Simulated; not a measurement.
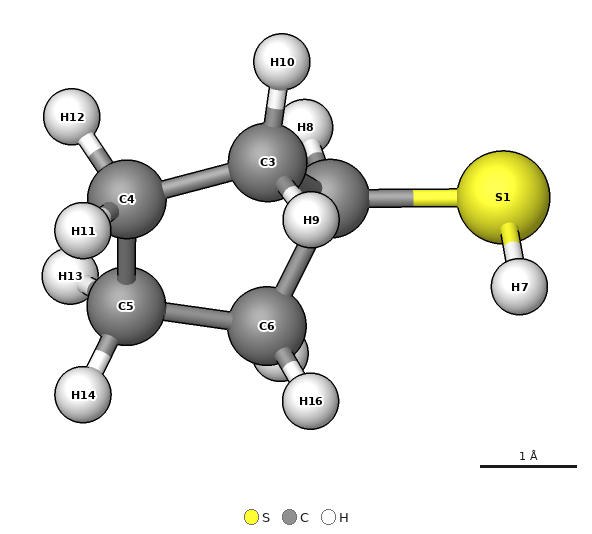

The input geometry (ball-and-stick view, seen at a tilt; atoms are numbered from 1 in the order of the input).

## Run report: C$_{5}$H$_{10}$S, single-point calculation

The run: single-point calculation of C$_{5}$H$_{10}$S. Method and program: r2SCAN/6-31G*, RKS.

The geometry comes from this level: PBE0-D4/def2-TZVP.

## The program's output
```
Functional definition: r2SCAN
  name "r2SCAN"
  parameter k0 = 0.174
  parameter k1 = 0.065
  parameter a1 = 4.9479
  exchange = r2scan_x(k0 = k0, k1 = k1, a1 = a1)
  correlation = r2scan_c
2769 factors; integrals over basis functions are off by at most 3.9e-9 eV
mean field evaluation 1: about -16170.2073 eV, gradient 5.8e1 eV
mean field evaluation 2: about -16159.7475 eV, gradient 8.7e1 eV
mean field evaluation 4: about -16178.8514 eV, gradient 3.5e0 eV
mean field evaluation 8: about -16178.8670 eV, gradient 7.0e-2 eV
mean field evaluation 16: about -16178.8670 eV, gradient 1.0e-5 eV
mean field -16178.86700389 eV, -594.5623959631 hartree, gradient 4.4e-8 eV, S^2 0.000000; 0 other end points of the search recorded, 0 dependent functions left out
reference -16178.86700453 eV, -594.5623959865 hartree; 28, 28 occupied and 80, 80 virtual orbitals, 2769 factors
Total energy: -16178.86700453 eV, -594.5623959865 hartree
```

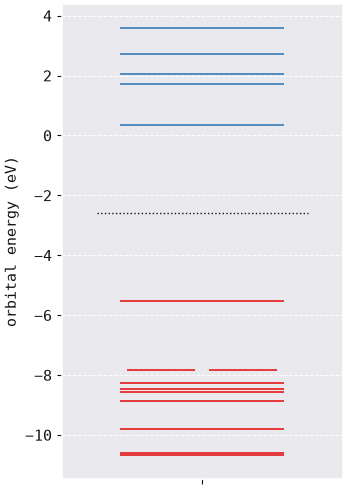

Orbital energies near the frontier; the dotted line parts filled from empty levels, and levels within 0.02 eV of each other stand side by side. Highest filled −5.53 eV, lowest empty 0.34 eV, 5.87 eV apart.

This output came from the following input.

## Input file
```yaml
basis:
  gaussian: {orbitals: 6-31G_st_-spherical.json}
crystal:
  periodic: [false, false, false]
  atoms:
    - {symbol: S, position_ang: [0.170540, 1.126080, 2.520590]}
    - {symbol: C, position_ang: [-0.016010, 0.045260, 1.085410]}
    - {symbol: C, position_ang: [1.199270, -0.068900, 0.173560]}
    - {symbol: C, position_ang: [0.657200, -0.780020, -1.070420]}
    - {symbol: C, position_ang: [-0.859070, -0.464650, -1.110000]}
    - {symbol: C, position_ang: [-1.137190, 0.407370, 0.119150]}
    - {symbol: H, position_ang: [0.415420, 2.251970, 1.828720]}
    - {symbol: H, position_ang: [-0.225690, -0.933920, 1.532250]}
    - {symbol: H, position_ang: [1.542370, 0.940050, -0.078760]}
    - {symbol: H, position_ang: [2.035260, -0.586210, 0.646280]}
    - {symbol: H, position_ang: [1.170710, -0.455030, -1.976900]}
    - {symbol: H, position_ang: [0.817140, -1.857740, -0.990300]}
    - {symbol: H, position_ang: [-1.439280, -1.388830, -1.059360]}
    - {symbol: H, position_ang: [-1.152060, 0.037130, -2.033800]}
    - {symbol: H, position_ang: [-2.128980, 0.258420, 0.548230]}
    - {symbol: H, position_ang: [-1.049610, 1.469040, -0.134660]}
hamiltonian: {xc: {name: r2SCAN}}
accuracy: high
output: {orbitals: {seedname: orbitals}}
```

Launch command:
```bash
dft run input.yaml --threads 1 --pin off --max-ram 3480MiB --events-out events.jsonl --progress --plain --runs-dir runs
```

## Results in brief

```json
{"quantity": "outcome", "value": "converged"}
{"quantity": "total energy", "value": "−594.562396 hartree"}
{"quantity": "basis functions", "value": "108"}
{"quantity": "SCF solution under orbital rotations", "value": "stable"}
{"quantity": "HOMO", "value": "−5.53 eV"}
{"quantity": "LUMO", "value": "0.34 eV"}
{"quantity": "hardware", "value": "1 thread of Arm Neoverse V2, 24 GiB of memory available, shared host"}
{"quantity": "wall time", "value": "26 s"}
{"quantity": "peak memory", "value": "0.45 GiB"}
```
